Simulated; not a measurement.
# A workflow on C5H10 (1-pentene)

Wanted: a series of 12 runs (HF/STO-3G, UHF/STO-3G, HF/3-21G, UHF/3-21G, HF/6-31G*, MP2/6-31G*) of C5H10 (1-pentene). 

The calculation is run with an electronic-structure code.

## (1) The molecule

C5H10: 15 atoms, total charge 0, spin state singlet. SMILES: `C=CCCC`. The shape is that of a PBE0-D4/def2-TZVP optimisation. The run starts from this shape.

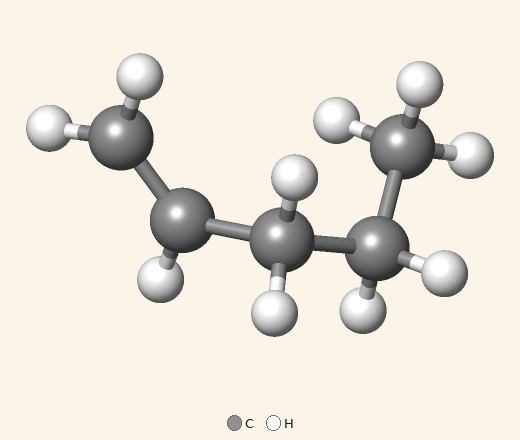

The structure, seen from a chosen angle (carbon grey, hydrogen white).

## (2) A structure relaxation at HF/STO-3G (run 1)

in.yaml reads:

```yaml
crystal:
  periodic: [false, false, false]
  atoms:
    - {symbol: C, position_ang: [-0.465800, 1.494900, 1.641300]}
    - {symbol: C, position_ang: [-0.106700, 0.249500, 1.363600]}
    - {symbol: C, position_ang: [0.933300, -0.151100, 0.371600]}
    - {symbol: C, position_ang: [0.382800, -1.036500, -0.747200]}
    - {symbol: C, position_ang: [-0.616700, -0.321100, -1.638900]}
    - {symbol: H, position_ang: [-1.232300, 1.716600, 2.374900]}
    - {symbol: H, position_ang: [0.000400, 2.340800, 1.144800]}
    - {symbol: H, position_ang: [-0.605200, -0.569000, 1.882700]}
    - {symbol: H, position_ang: [1.728400, -0.698400, 0.892300]}
    - {symbol: H, position_ang: [1.394800, 0.744600, -0.058300]}
    - {symbol: H, position_ang: [1.219900, -1.402800, -1.349900]}
    - {symbol: H, position_ang: [-0.084500, -1.923400, -0.303900]}
    - {symbol: H, position_ang: [-0.157700, 0.545800, -2.123100]}
    - {symbol: H, position_ang: [-1.472200, 0.041100, -1.064100]}
    - {symbol: H, position_ang: [-0.992400, -0.981000, -2.424100]}
basis:
  gaussian: {orbitals: STO-3G}
hamiltonian: {xc: hf}
relax: {f_tol: 0.002}
output: {orbitals: {seedname: orbitals}}
```

The run is started by

```
dft run in.yaml --threads 1 --pin off --max-ram 3480MiB --events-out events.jsonl --progress --plain --runs-dir runs
```

Output:

```text
Warning: RAYON_NUM_THREADS=1 ignored (pool sized by the plan → 1); use --threads N
The last accepted step is kept in runs//last_step.txt (removed where the run ends without a failure and the disk answers)
[... 105 lines left out ...]
Total energy: -5246.90332334 eV, -192.8201406540 hartree
[... 15 lines left out ...]
Dipole moment:     0.023788    -0.046238    -0.026086 e Å
```

Run time: 11 s. Hardware: 1 thread of Arm Neoverse V2, shared host.

Steps, from the record of the run:

```
step  energy from the first frame kept (eV)  largest force (eV/Å)
   1                                 0.0000                2.4838
   2                                -0.0611                0.2967
   3                                -0.0626                0.1516
   4                                -0.0633                0.0465
   5                                -0.0634                0.0155
   6                                -0.0634                0.0068
   7                                -0.0633                0.1063
   8                                -0.0634                0.0109
   9                                -0.0635                0.0214
  10                                 0.4080                8.6255
  11                                -0.0635                0.0041
  12                                -0.0635                0.0229
  13                                -0.0635                0.0022
  14                                -0.0635                0.0064
  15                                -0.0635                0.0009
```

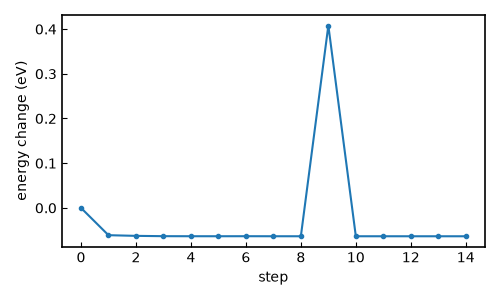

Energy along the run.

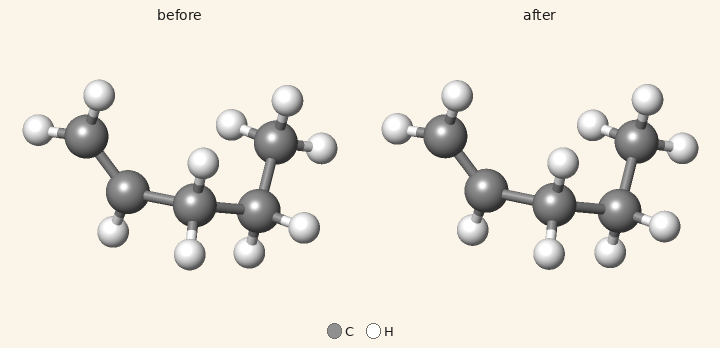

Before and after, at one scale.

After the run. Bond lengths: C1–C2 1.308 Å, C2–C3 1.524 Å, C3–C4 1.550 Å, C4–C5 1.541 Å, C1–H6 1.081 Å, C1–H7 1.081 Å, C2–H8 1.085 Å, C3–H9 1.090 Å, C3–H10 1.088 Å, C4–H11 1.089 Å, C4–H12 1.089 Å, C5–H13 1.086 Å, C5–H14 1.086 Å, C5–H15 1.086 Å. Some angles: C1–C2–C3 125.0°, C2–C3–C4 112.9°, C3–C4–C5 113.1°, C1–C2–H8 119.9°, C3–C2–H8 115.1°, C2–C1–H6 122.1°, C2–C1–H7 122.2°, C2–C3–H9 108.9°, C2–C3–H10 109.6°, C4–C3–H9 108.4°.

## (3) Vibrational wavenumbers at HF/STO-3G (run 2)

job.yaml reads:

```yaml
crystal:
  periodic: [false, false, false]
  atoms:
    - {symbol: C, position_ang: [-0.454000, 1.501844, 1.661645]}
    - {symbol: C, position_ang: [-0.128506, 0.266556, 1.378515]}
    - {symbol: C, position_ang: [0.943201, -0.146619, 0.376383]}
    - {symbol: C, position_ang: [0.392133, -1.047913, -0.757351]}
    - {symbol: C, position_ang: [-0.630434, -0.329248, -1.658561]}
    - {symbol: H, position_ang: [-1.219913, 1.741690, 2.385895]}
    - {symbol: H, position_ang: [0.026903, 2.346690, 1.188000]}
    - {symbol: H, position_ang: [-0.635262, -0.554330, 1.875468]}
    - {symbol: H, position_ang: [1.725564, -0.695158, 0.901874]}
    - {symbol: H, position_ang: [1.400874, 0.741416, -0.054008]}
    - {symbol: H, position_ang: [1.227358, -1.390218, -1.365830]}
    - {symbol: H, position_ang: [-0.069633, -1.931003, -0.319164]}
    - {symbol: H, position_ang: [-0.181672, 0.539874, -2.130316]}
    - {symbol: H, position_ang: [-1.487793, 0.003041, -1.081386]}
    - {symbol: H, position_ang: [-0.982721, -0.996625, -2.439463]}
basis:
  gaussian: {orbitals: STO-3G}
hamiltonian: {xc: hf}
phonons: {temperatures: {t_min: 298.15, t_max: 298.15, t_step: 1}}
```

The run is started by

```
dft run job.yaml --threads 1 --pin off --max-ram 3480MiB --events-out events.jsonl --progress --plain --runs-dir runs
```

Output:

```text
Warning: RAYON_NUM_THREADS=1 ignored (pool sized by the plan → 1); use --threads N
[... 482 lines left out ...]
Total energy: -5246.90331906 eV, -192.8201404967 hartree
[... 15 lines left out ...]
Dipole moment:     0.023789    -0.046239    -0.026086 e Å
Vibrations: 86.16 123.05 230.90 321.77 442.08 484.68 744.23 908.88 1018.39 1046.65 1098.83 1155.33 1196.44 1247.46 1271.09 1305.61 1401.97 1485.50 1528.17 1543.54 1635.20 1672.88 1733.14 1745.44 1815.71 1826.72 1836.30 1846.98 2071.45 3569.26 3595.44 3606.03 3649.73 3702.90 3715.20 3721.67 3751.16 3754.90 3807.97 cm⁻¹, zero-point energy 4.444758 eV
```

It took 56 s on 1 thread of Arm Neoverse V2, shared host.

Runs 3 to 7 aren't shown in full; the table further down has their settings and results.

## (4) The doublet cation: a structure relaxation at UHF/3-21G (run 8)

job.yaml reads:

```yaml
crystal:
  periodic: [false, false, false]
  atoms:
    - symbol: C
      position_ang: [-0.483153, 1.480963, 1.632874]
    - symbol: C
      position_ang: [-0.103500, 0.246479, 1.378090]
    - symbol: C
      position_ang: [0.952825, -0.148060, 0.375055]
    - symbol: C
      position_ang: [0.381300, -1.052123, -0.743876]
    - symbol: C
      position_ang: [-0.616851, -0.302689, -1.644885]
    - symbol: H
      position_ang: [-1.242572, 1.702053, 2.358648]
    - symbol: H
      position_ang: [-0.047347, 2.323197, 1.127493]
    - symbol: H
      position_ang: [-0.564482, -0.571927, 1.905650]
    - symbol: H
      position_ang: [1.744997, -0.686478, 0.889124]
    - symbol: H
      position_ang: [1.394112, 0.738898, -0.067489]
    - symbol: H
      position_ang: [1.201692, -1.426763, -1.347243]
    - symbol: H
      position_ang: [-0.104991, -1.912196, -0.293680]
    - symbol: H
      position_ang: [-0.128771, 0.533878, -2.134299]
    - symbol: H
      position_ang: [-1.443533, 0.083382, -1.061720]
    - symbol: H
      position_ang: [-1.013628, -0.958615, -2.412042]
basis:
  gaussian: {orbitals: 3-21G.json}
total_charge: 1
magnetization: {spin_polarized: true, initial_magnetization: 1}
hamiltonian: {xc: hf}
relax: {}
```

The basis set 3-21G is read from a file made from the Basis Set Exchange's data (not shown).

The run is started by

```
dft run job.yaml --threads 1 --pin off --max-ram 3480MiB --events-out events.jsonl --progress --plain --runs-dir runs
```

Output:

```text
Warning: RAYON_NUM_THREADS=1 ignored (pool sized by the plan → 1); use --threads N
The last accepted step is kept in runs//last_step.txt (removed where the run ends without a failure and the disk answers)
[... 99 lines left out ...]
Total energy: -5272.54532836 eV, -193.7624669577 hartree
[... 15 lines left out ...]
Dipole moment:    -0.102742     0.365330     0.801439 e Å
```

Run time: 14 s. Hardware: 1 thread of Arm Neoverse V2, shared host; peak memory 0.15 GiB.

Steps, from the record of the run:

```
step  energy from the first frame kept (eV)  largest force (eV/Å)
   1                                 0.0000                6.3046
   2                                -0.2561                1.5455
   3                                -0.2825                0.3892
   4                                -0.2816                0.2086
   5                                -0.2885                0.2419
   6                                -0.2915                0.1833
   7                                -0.2942                0.2613
   8                                -0.2974                0.1190
   9                                -0.2987                0.0655
  10                                -0.2992                0.0257
  11                                -0.2994                0.0154
  12                                -0.2994                0.0155
  13                                -0.2994                0.0199
  14                                -0.2995                0.0096
```

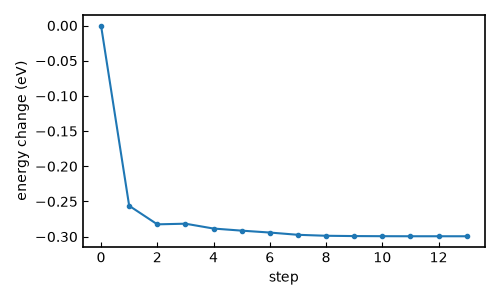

Energy along the run.

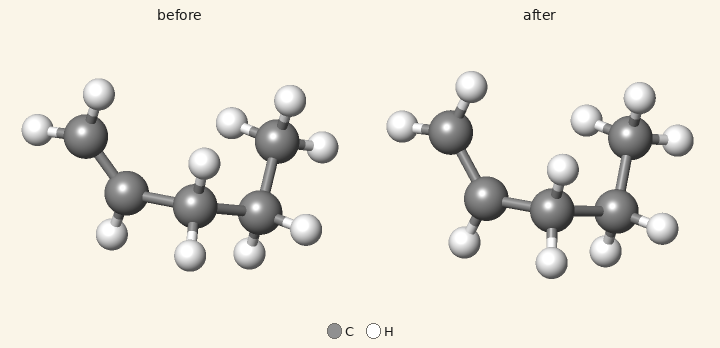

Before and after, at one scale.

After the run. Bond lengths: C1–C2 1.410 Å, C2–C3 1.457 Å, C3–C4 1.607 Å, C4–C5 1.536 Å, C1–H6 1.073 Å, C1–H7 1.073 Å, C2–H8 1.076 Å, C3–H9 1.084 Å, C3–H10 1.080 Å, C4–H11 1.081 Å, C4–H12 1.082 Å, C5–H13 1.084 Å, C5–H14 1.085 Å, C5–H15 1.083 Å. Some angles: C1–C2–C3 124.0°, C2–C3–C4 107.6°, C3–C4–C5 112.9°, C1–C2–H8 118.0°, C3–C2–H8 117.9°, C2–C1–H6 121.0°, C2–C1–H7 120.5°, C2–C3–H9 110.2°, C2–C3–H10 113.0°, C4–C3–H9 106.3°.

Runs 9 to 11 aren't shown in full; the table further down has their settings and results.

## (5) The harmonic vibrations at MP2/6-31G(d) (Cartesian functions) (run 12)

run.yaml reads:

```yaml
crystal:
  periodic: [false, false, false]
  atoms:
    - symbol: C
      position_ang: [-0.475828, 1.501439, 1.615964]
    - symbol: C
      position_ang: [-0.107358, 0.238533, 1.366070]
    - symbol: C
      position_ang: [0.947351, -0.167549, 0.380231]
    - symbol: C
      position_ang: [0.390770, -1.042623, -0.751294]
    - symbol: C
      position_ang: [-0.625338, -0.309579, -1.621684]
    - symbol: H
      position_ang: [-1.250009, 1.739615, 2.338295]
    - symbol: H
      position_ang: [-0.007690, 2.339212, 1.106151]
    - symbol: H
      position_ang: [-0.604656, -0.573354, 1.899419]
    - symbol: H
      position_ang: [1.740302, -0.720349, 0.901747]
    - symbol: H
      position_ang: [1.413530, 0.729931, -0.046359]
    - symbol: H
      position_ang: [1.224157, -1.392257, -1.372203]
    - symbol: H
      position_ang: [-0.070017, -1.939299, -0.318089]
    - symbol: H
      position_ang: [-0.172365, 0.574519, -2.082097]
    - symbol: H
      position_ang: [-1.480926, 0.025709, -1.030170]
    - symbol: H
      position_ang: [-0.995822, -0.953948, -2.424282]
basis:
  gaussian:
    orbitals: "6-31G*"
correlation:
  method: mp2
phonons:
  temperatures: {t_min: 298.15, t_max: 298.15, t_step: 1}
```

The run is started by

```
dft run run.yaml --threads 1 --pin off --max-ram 3480MiB --events-out events.jsonl --progress --plain --runs-dir runs
```

Output:

```text
Warning: RAYON_NUM_THREADS=1 ignored (pool sized by the plan → 1); use --threads N
[... 70 lines left out ...]
5 core orbitals not correlated: weight in the atoms' cores, before any rotation towards them, 1.000 or more for the frozen orbitals, at most 0.000 for the correlated occupied ones
[... 303 lines left out ...]
5 core orbitals not correlated: weight in the atoms' cores, before any rotation towards them, 1.000 or more for the frozen orbitals, at most 0.000 for the correlated occupied ones
[... 309 lines left out ...]
Dipole moment:     0.020410    -0.041551    -0.014764 e Å
[... 1 line left out ...]
Checks for a lower state left out: cluster_reference
```

Wall time 5.1 min (1 thread of Arm Neoverse V2, shared host); peak memory 0.31 GiB.

## (6) All runs side by side

```
run                             level  walk f tol         task         temperatures  partner  energy (Eh)  dipole moment (D)  wall time
  1                         HF/STO-3G       0.002     optimise                    –     base  -192.820141               0.28       11 s
  2                         HF/STO-3G           –  frequencies  (298.15, 298.15, 1)     base  -192.820140               0.28       56 s
  3                        UHF/STO-3G           –       energy                    –   cation  -192.552106                  –     0.28 s
  4                        UHF/STO-3G           –     optimise                    –   cation  -192.573503                  –      7.8 s
  5                          HF/3-21G       0.002     optimise                    –     base  -194.062581               0.27       11 s
  6                          HF/3-21G           –  frequencies  (298.15, 298.15, 1)     base  -194.062581               0.27       59 s
  7                         UHF/3-21G           –       energy                    –   cation  -193.751475                  –     0.48 s
  8                         UHF/3-21G           –     optimise                    –   cation  -193.762467                  –       14 s
  9   HF/6-31G* (Cartesian functions)       0.002     optimise                    –     base  -195.140416               0.30       25 s
 10   HF/6-31G* (Cartesian functions)           –  frequencies  (298.15, 298.15, 1)     base  -195.140416               0.30    2.4 min
 11  MP2/6-31G* (Cartesian functions)       0.002     optimise                    –     base  -195.787368               0.23       36 s
 12  MP2/6-31G* (Cartesian functions)           –  frequencies  (298.15, 298.15, 1)     base  -195.787368               0.23    5.1 min
```

## (7) What came out

| quantity | value |
| --- | --- |
| run 12, MP2/6-31G*: total energy | -195.78737 Eh |
| run 12, MP2/6-31G*: dipole moment (correlated density) | 0.23 D |
| run 12, MP2/6-31G*: correlation energy (5 core orbitals frozen) | -648.3 mEh |
| run 12, MP2/6-31G*: largest force on an atom | 0.002 eV/Å |
| run 12, MP2/6-31G*: lowest harmonic wavenumber | 92 cm⁻¹ |
| run 12, MP2/6-31G*: highest harmonic wavenumber | 3301 cm⁻¹ |
| run 12, MP2/6-31G*: zero-point energy | 369.0 kJ/mol |
| vertical ionisation energy (to the doublet cation), HF/STO-3G | 7.294 eV |
| vertical ionisation energy (to the doublet cation), HF/3-21G | 8.466 eV |
| adiabatic ionisation energy (to the doublet cation, no zero-point term), HF/STO-3G | 6.711 eV |
| adiabatic ionisation energy (to the doublet cation, no zero-point term), HF/3-21G | 8.167 eV |

**Reading.** At HF/STO-3G: removing an electron at fixed nuclei costs 7.29 eV (704 kJ/mol). At HF/3-21G: removing an electron at fixed nuclei costs 8.47 eV (195 kcal/mol). At HF/STO-3G: the adiabatic ionisation energy (to the doublet cation, no zero-point term) is 6.71 eV (155 kcal/mol). At HF/3-21G: the adiabatic ionisation energy (to the doublet cation, no zero-point term) is 8.17 eV (188 kcal/mol). All runs together took 11 min, the longest 5.1 min.
